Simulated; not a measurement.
# CH4OSSe: two torsions

A grid of calculations on CH₄OSSe, SMILES OC(S)[SeH], to see where the energy is lowest and how it rises around there.

Method: RKS PBE-D4/def2-TZVP; program: unnamed code.

## (1) The starting structure

SMILES `OC(S)[SeH]`, 8 atoms, charge 0, spin multiplicity 1.

Atoms are counted from 1 here; the program's logs count them from 0.

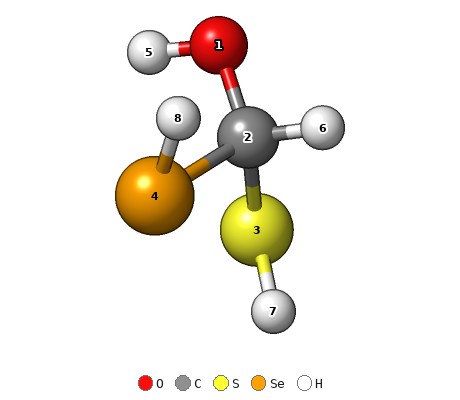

Start geometry, drawn with oxygen red, carbon grey, sulfur yellow, selenium orange, hydrogen white; atoms are numbered from 1 in the order of the file.

Geometry (Å):

```
O    -0.7836    1.2836   -0.3348
C     0.0503    0.3202    0.1889
S     1.7444    0.4511   -0.5755
Se   -0.5855   -1.5612   -0.1117
H    -0.9264    1.0630   -1.2795
H     0.1139    0.4908    1.2803
H     2.2440   -0.6859   -0.0121
H    -1.7648   -1.4187    0.7886
```

This geometry comes from a loose relaxation at PBE in a small basis, which is not shown.

## (2) The minimum at this level

Input file input.yaml:

```yaml
crystal:
  periodic: [false, false, false]
  atoms:
    - { symbol: O, position_ang: [-0.783624, 1.283637, -0.334818] }
    - { symbol: C, position_ang: [0.05032, 0.320191, 0.188896] }
    - { symbol: S, position_ang: [1.744394, 0.451119, -0.575488] }
    - { symbol: Se, position_ang: [-0.585487, -1.561158, -0.111701] }
    - { symbol: H, position_ang: [-0.926426, 1.063044, -1.279498] }
    - { symbol: H, position_ang: [0.113932, 0.490786, 1.280304] }
    - { symbol: H, position_ang: [2.243994, -0.685936, -0.012095] }
    - { symbol: H, position_ang: [-1.764802, -1.418683, 0.788601] }
basis:
  gaussian: { orbitals: def2-TZVP }
hamiltonian:
  xc: pbe
  dispersion: d4
output:
  forces: true
relax:
  f_tol: 0.003
  max_steps: 120
```

Command:

```sh
> dft run input.yaml --threads 1 --pin off --max-ram 2560MiB --backend cpu --events-out ev --progress --plain --runs-dir out
```

What it wrote, cut to the lines that bear on the results:

```text
Warning: RAYON_NUM_THREADS=1 ignored (pool sized by the plan → 1); use --threads N
[...]
Functional definition: PBE
[...]
1155 factors; their error is unknown
[...]
mean field -79317.52864288 eV, -2914.8654142740 hartree, gradient 1.4e-5 eV, S^2 0.000000; 0 other end points of the search recorded, 0 dependent functions left out
[...]
reference -79317.52867782 eV, -2914.8654155581 hartree; 34, 34 occupied and 137, 137 virtual orbitals, 1155 factors
relax step   1: F+E_penalty+E_count = -79317.72302398 eV  Δ(F+E_penalty+E_count) = +0.000e0 eV  max|allowed force component| = 4.358e-1 eV/Å  Δτ_max = 0.0000 Å  (30 SCF iters, accepted)
[...]
relax step   6: F+E_penalty+E_count = -79317.73102693 eV  Δ(F+E_penalty+E_count) = -2.835e-5 eV  max|allowed force component| = 5.837e-3 eV/Å  Δτ_max = 0.0074 Å  (33 SCF iters, accepted)
[...]
relax step   7: F+E_penalty+E_count = -79317.73103765 eV  Δ(F+E_penalty+E_count) = -1.072e-5 eV  max|allowed force component| = 2.915e-3 eV/Å  Δτ_max = 0.0024 Å  (34 SCF iters, accepted)
1155 factors; their error is unknown
[...]
mean field -79317.53637085 eV, -2914.8656982714 hartree, gradient 1.1e-5 eV, S^2 0.000000; 1 other end points of the search recorded, 0 dependent functions left out
[...]
reference -79317.53640571 eV, -2914.8656995528 hartree; 34, 34 occupied and 137, 137 virtual orbitals, 1155 factors
Total energy: -79317.73107252 eV, -2914.8728534259 hartree
Atom 0 at    -0.779678     1.283804    -0.342485 Å, force     0.000863    -0.001613    -0.000501 eV/Å
Atom 1 at     0.055513     0.312850     0.195851 Å, force    -0.000918     0.000717     0.001716 eV/Å
Atom 2 at     1.738354     0.458652    -0.550948 Å, force     0.000793     0.002447    -0.001691 eV/Å
Atom 3 at    -0.575711    -1.562700    -0.101423 Å, force     0.002829     0.000167    -0.000304 eV/Å
Atom 4 at    -0.920657     1.068472    -1.285398 Å, force    -0.001103     0.000945     0.000078 eV/Å
Atom 5 at     0.100870     0.492991     1.274986 Å, force    -0.000997    -0.000044    -0.000286 eV/Å
Atom 6 at     2.228683    -0.694667    -0.037835 Å, force     0.000547    -0.002915     0.000363 eV/Å
Atom 7 at    -1.755073    -1.416402     0.791452 Å, force    -0.002013     0.000295     0.000624 eV/Å
Dipole moment:    -0.075921    -0.104259     0.055088 e Å
```

It took 37 s on 1 thread of Intel Xeon Platinum 8488C (Sapphire Rapids), shared host; peak memory 0.36 GiB.

Step by step:

```csv
step,energy from step 1 (eV),largest force component (eV/Å)
1,0.0000,0.4358
2,-0.0059,0.2349
3,-0.0075,0.0583
4,-0.0079,0.0323
5,-0.0080,0.0091
6,-0.0080,0.0058
7,-0.0080,0.0029
```

Bond lengths before and after, largest changes first:

```csv
bond,before (Å),after (Å),change (Å)
C2–S3,1.863,1.847,-0.016
O1–C2,1.378,1.389,+0.012
C2–H6,1.106,1.095,-0.011
S3–H7,1.364,1.354,-0.010
C2–Se4,2.009,2.001,-0.007
Se4–H8,1.491,1.486,-0.004
O1–H5,0.981,0.977,-0.003
```

## (3) Plan of the scan

- dihedral O1–C2–Se4–H8: 10 values from −180 to 144 °, periodic
- dihedral O1–C2–S3–H7: 10 values from −180 to 144 °, periodic

Nothing else is relaxed (all other coordinates rigid). Energies count from the relaxed molecule at the same level. Points are written as (first, second).

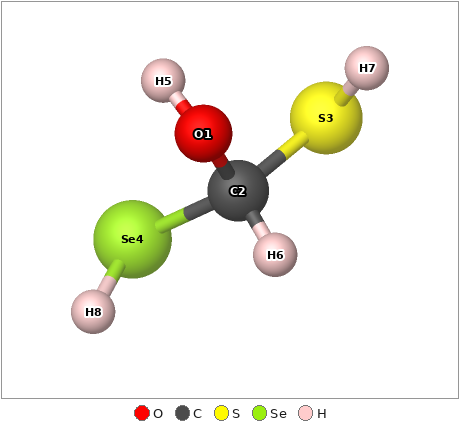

The geometry at (−72°, 36°).

Below, 3 of the grid's runs; all are launched alike.

## (4) The run at (−72°, 36°)

Input file input.yaml:

```yaml
crystal:
  periodic: [false, false, false]
  atoms:
    - { symbol: O, position_ang: [-0.779678, 1.283804, -0.342485] }
    - { symbol: C, position_ang: [0.055513, 0.31285, 0.195851] }
    - { symbol: S, position_ang: [1.738354, 0.458652, -0.550948] }
    - { symbol: Se, position_ang: [-0.575711, -1.5627, -0.101423] }
    - { symbol: H, position_ang: [-0.920657, 1.068472, -1.285398] }
    - { symbol: H, position_ang: [0.10087, 0.492991, 1.274986] }
    - { symbol: H, position_ang: [1.743958, 1.809832, -0.641145] }
    - { symbol: H, position_ang: [-1.695599, -1.448764, 0.869347] }
basis:
  gaussian: { orbitals: def2-TZVP }
hamiltonian:
  xc: pbe
  dispersion: d4
output:
  forces: true
```

Command:

```sh
> dft run input.yaml --threads 1 --pin off --max-ram 2560MiB --backend cpu --events-out ev --progress --plain --runs-dir out
```

What it wrote, cut to the lines that bear on the results:

```text
Warning: RAYON_NUM_THREADS=1 ignored (pool sized by the plan → 1); use --threads N
[...]
[... 1 set-up line as earlier in the session ...]
[...]
1155 factors; their error is unknown
[...]
mean field -79317.52341592 eV, -2914.8652221867 hartree, gradient 3.4e-5 eV, S^2 0.000000; 0 other end points of the search recorded, 0 dependent functions left out
[...]
reference -79317.52345081 eV, -2914.8652234689 hartree; 34, 34 occupied and 137, 137 virtual orbitals, 1155 factors
Total energy: -79317.71593540 eV, -2914.8722971470 hartree
Atom 0 at    -0.779678     1.283804    -0.342485 Å, force    -0.489621     0.047440     0.121899 eV/Å
Atom 1 at     0.055513     0.312850     0.195851 Å, force     0.085860     0.565924    -0.202422 eV/Å
Atom 2 at     1.738354     0.458652    -0.550948 Å, force     0.282970    -0.626845    -0.012404 eV/Å
Atom 3 at    -0.575711    -1.562700    -0.101423 Å, force     0.198536    -0.045796    -0.057210 eV/Å
Atom 4 at    -0.920657     1.068472    -1.285398 Å, force     0.043091     0.006595     0.019051 eV/Å
Atom 5 at     0.100870     0.492991     1.274986 Å, force    -0.005982    -0.034426     0.011842 eV/Å
Atom 6 at     1.743958     1.809832    -0.641145 Å, force    -0.207271    -0.006390     0.137263 eV/Å
Atom 7 at    -1.695599    -1.448764     0.869347 Å, force     0.092417     0.093498    -0.018019 eV/Å
Dipole moment:    -0.171628     0.164048     0.004286 e Å
```

Run time: 4.4 s. Hardware: 1 thread of Intel Xeon Platinum 8488C (Sapphire Rapids), shared host; peak memory 0.21 GiB.

On the map this point reads 1.5 kJ/mol.

## (5) Grid point (−72°, −180°)

input.yaml: that of step 4 with these lines changed.

```diff
@@ -9,3 +9,3 @@
     - { symbol: H, position_ang: [0.10087, 0.492991, 1.274986] }
-    - { symbol: H, position_ang: [1.743958, 1.809832, -0.641145] }
+    - { symbol: H, position_ang: [2.295145, -0.566327, 0.136987] }
     - { symbol: H, position_ang: [-1.695599, -1.448764, 0.869347] }
```

Command:

```sh
> dft run input.yaml --threads 1 --pin off --max-ram 2560MiB --backend cpu --events-out ev --progress --plain --runs-dir out
```

What it wrote, cut to the lines that bear on the results:

```text
Warning: RAYON_NUM_THREADS=1 ignored (pool sized by the plan → 1); use --threads N
[...]
[... 1 set-up line as earlier in the session ...]
[...]
1155 factors; their error is unknown
[...]
mean field -79317.53063882 eV, -2914.8654876235 hartree, gradient 1.5e-5 eV, S^2 0.000000; 0 other end points of the search recorded, 0 dependent functions left out
[...]
reference -79317.53067407 eV, -2914.8654889189 hartree; 34, 34 occupied and 137, 137 virtual orbitals, 1155 factors
Total energy: -79317.72508446 eV, -2914.8726333687 hartree
Atom 0 at    -0.779678     1.283804    -0.342485 Å, force     0.008396    -0.008723    -0.043394 eV/Å
Atom 1 at     0.055513     0.312850     0.195851 Å, force     0.026120    -0.005380     0.020970 eV/Å
Atom 2 at     1.738354     0.458652    -0.550948 Å, force     0.007923     0.036450     0.017685 eV/Å
Atom 3 at    -0.575711    -1.562700    -0.101423 Å, force     0.031335     0.005832     0.031180 eV/Å
Atom 4 at    -0.920657     1.068472    -1.285398 Å, force    -0.030329     0.002946     0.013944 eV/Å
Atom 5 at     0.100870     0.492991     1.274986 Å, force     0.012860    -0.006789     0.000289 eV/Å
Atom 6 at     2.295145    -0.566327     0.136987 Å, force    -0.022349    -0.023798    -0.021663 eV/Å
Atom 7 at    -1.695599    -1.448764     0.869347 Å, force    -0.033956    -0.000538    -0.019012 eV/Å
Dipole moment:    -0.056746    -0.090853     0.082147 e Å
```

It took 4 s on 1 thread of Intel Xeon Platinum 8488C (Sapphire Rapids), shared host; peak memory 0.22 GiB.

That is 0.6 kJ/mol from the zero.

## (6) The run at (−108°, 36°)

input.yaml: that of step 5 with these lines changed.

```diff
@@ -9,4 +9,4 @@
     - { symbol: H, position_ang: [0.10087, 0.492991, 1.274986] }
-    - { symbol: H, position_ang: [2.295145, -0.566327, 0.136987] }
-    - { symbol: H, position_ang: [-1.695599, -1.448764, 0.869347] }
+    - { symbol: H, position_ang: [1.743958, 1.809832, -0.641145] }
+    - { symbol: H, position_ang: [-0.963031, -1.766601, 1.319117] }
 basis:
```

Command:

```sh
> dft run input.yaml --threads 1 --pin off --max-ram 2560MiB --backend cpu --events-out ev --progress --plain --runs-dir out
```

What it wrote, cut to the lines that bear on the results:

```text
Warning: RAYON_NUM_THREADS=1 ignored (pool sized by the plan → 1); use --threads N
[...]
[... 1 set-up line as earlier in the session ...]
[...]
1155 factors; their error is unknown
[...]
mean field -79317.47985015 eV, -2914.8636211742 hartree, gradient 3.7e-5 eV, S^2 0.000000; 0 other end points of the search recorded, 0 dependent functions left out
[...]
reference -79317.47988513 eV, -2914.8636224597 hartree; 34, 34 occupied and 137, 137 virtual orbitals, 1155 factors
Total energy: -79317.67233248 eV, -2914.8706947695 hartree
Atom 0 at    -0.779678     1.283804    -0.342485 Å, force    -0.505347     0.015693     0.057900 eV/Å
Atom 1 at     0.055513     0.312850     0.195851 Å, force     0.251245     0.510130    -0.235197 eV/Å
Atom 2 at     1.738354     0.458652    -0.550948 Å, force     0.182977    -0.567285    -0.054405 eV/Å
Atom 3 at    -0.575711    -1.562700    -0.101423 Å, force     0.232546    -0.063663     0.166004 eV/Å
Atom 4 at    -0.920657     1.068472    -1.285398 Å, force     0.043389     0.090049     0.054001 eV/Å
Atom 5 at     0.100870     0.492991     1.274986 Å, force    -0.021444    -0.083096     0.004192 eV/Å
Atom 6 at     1.743958     1.809832    -0.641145 Å, force    -0.131493     0.058752     0.123945 eV/Å
Atom 7 at    -0.963031    -1.766601     1.319117 Å, force    -0.051872     0.039420    -0.116439 eV/Å
Dipole moment:    -0.128069     0.120561     0.040600 e Å
```

Wall time 4.5 s (1 thread of Intel Xeon Platinum 8488C (Sapphire Rapids), shared host); peak memory 0.21 GiB.

That is 5.7 kJ/mol from the zero.

## (7) All points together

100 points were computed. Energies in kJ/mol, from the relaxed molecule at the same level:

```tsv
dihedral O1–C2–S3–H7 (°) ↓, dihedral O1–C2–Se4–H8 (°) →	−180	−144	−108	−72	−36	0	36	72	108	144
144	26.4	32.7	22.8	6.7	10.2	28.5	31.8	21.0	15.8	19.2
108	19.2	28.1	24.9	9.6	6.9	20.5	27.2	20.3	14.9	14.1
72	6.8	11.6	10.9	3.6	2.4	9.7	11.1	5.7	4.0	4.5
36	11.3	11.9	5.7	1.5	8.3	16.9	12.1	3.1	2.9	7.7
0	27.6	30.0	18.3	8.3	17.6	33.5	30.3	18.3	15.4	20.8
−36	28.3	35.8	26.3	10.1	13.5	31.8	35.8	26.3	20.8	21.6
−72	17.2	25.8	21.0	5.4	4.0	19.4	26.6	22.0	17.7	13.1
−108	13.8	19.0	15.8	4.9	4.2	15.6	20.2	18.0	23.2	16.9
−144	19.1	18.0	10.2	2.2	7.5	19.2	17.9	10.1	16.1	24.0
−180	22.4	23.2	11.7	0.6	7.8	23.6	22.2	11.1	9.5	18.1
```

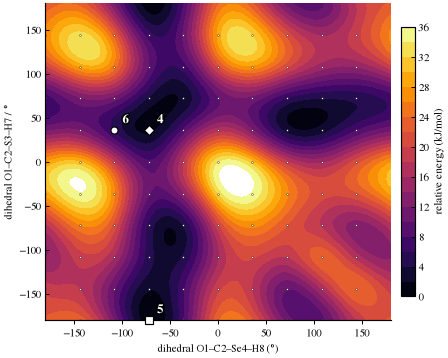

The map; numbers mark the steps of this session that print a point's run. Drawn: filled contours, dots at the grid points.

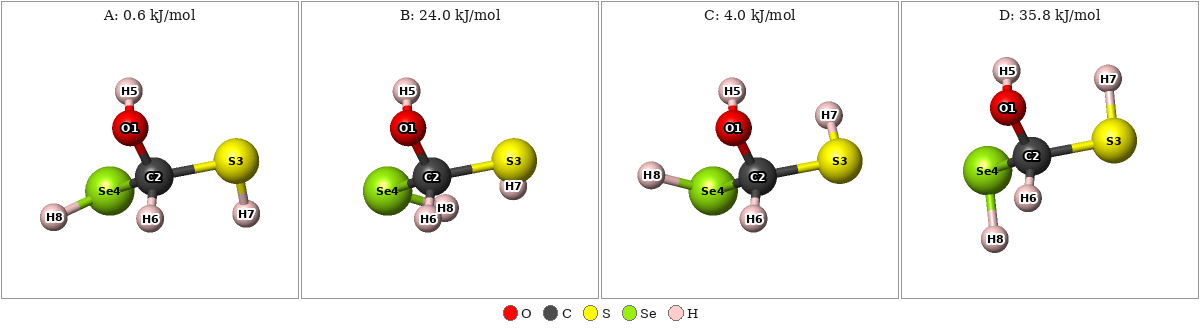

Structures on the grid, at one scale: A at (−72°, −180°); B at (144°, −144°); C at (−36°, −72°); D at (−144°, −36°).

On the same grid, dipole moment (D):

| dihedral O1–C2–S3–H7 (°) ↓, dihedral O1–C2–Se4–H8 (°) → | −180 | −144 | −108 | −72 | −36 | 0 | 36 | 72 | 108 | 144 |
| --- | --- | --- | --- | --- | --- | --- | --- | --- | --- | --- |
| 144 | 0.80 | 0.85 | 0.87 | 0.71 | 0.46 | 0.24 | 0.15 | 0.38 | 0.65 | 0.77 |
| 108 | 0.75 | 0.85 | 0.92 | 0.86 | 0.74 | 0.57 | 0.36 | 0.33 | 0.50 | 0.65 |
| 72 | 0.47 | 0.68 | 0.88 | 1.00 | 1.05 | 1.00 | 0.82 | 0.64 | 0.53 | 0.43 |
| 36 | 0.49 | 0.59 | 0.87 | 1.14 | 1.36 | 1.42 | 1.29 | 1.11 | 0.92 | 0.68 |
| 0 | 0.76 | 0.66 | 0.88 | 1.20 | 1.51 | 1.66 | 1.58 | 1.44 | 1.26 | 1.00 |
| −36 | 0.78 | 0.63 | 0.78 | 1.08 | 1.40 | 1.60 | 1.56 | 1.44 | 1.30 | 1.06 |
| −72 | 0.87 | 0.73 | 0.81 | 1.02 | 1.29 | 1.48 | 1.47 | 1.36 | 1.24 | 1.09 |
| −108 | 1.03 | 0.97 | 0.96 | 1.02 | 1.21 | 1.38 | 1.39 | 1.30 | 1.22 | 1.11 |
| −144 | 0.95 | 0.98 | 0.94 | 0.86 | 0.92 | 1.06 | 1.12 | 1.10 | 1.05 | 0.99 |
| −180 | 0.78 | 0.86 | 0.84 | 0.65 | 0.53 | 0.59 | 0.64 | 0.73 | 0.81 | 0.81 |

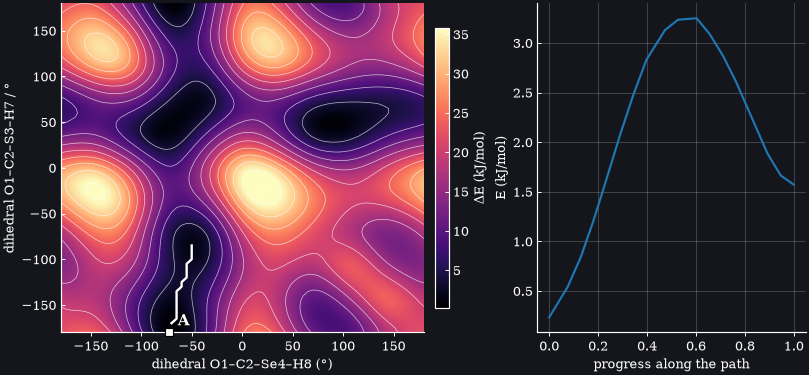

The easiest path on the interpolated surface, from its minimum near A. The picture shows a smooth colour map, a line along the lowest path, the energy along the path at the right. Between grid points the surface is interpolated.

## (8) Summary of results

| quantity | value |
| --- | --- |
| lowest point | (−72°, −180°), 0.6 kJ/mol |
| highest computed point | (−144°, −36°), 35.2 kJ/mol above the lowest |
| dipole moment (D) | 0.15 at (36°, 144°) to 1.66 at (0°, 0°); 0.65 at the lowest point |
| time for the whole task | 9 min on 1 thread, shared host |

What this shows: The lowest computed point is at (−72°, −180°), 0.6 kJ/mol from the relaxed molecule at the same level. There are further wells near (−72°, 36°) (0.9 kJ/mol above the lowest at that grid point); (108°, 36°) (2.3 kJ/mol above the lowest at that grid point); (−36°, −72°) (3.4 kJ/mol above the lowest at that grid point). The highest computed point, (−144°, −36°), lies 35.2 kJ/mol above the lowest. On the interpolated surface the easiest way out of the lowest well to the well at (−36°, −72°) passes a barrier of about 3 kJ/mol. Round the minimum the valley is somewhat tilted: raising dihedral O1–C2–Se4–H8 shifts the best value of dihedral O1–C2–S3–H7 downwards (coupling k₁₂/√(k₁₁k₂₂) about 0.2).
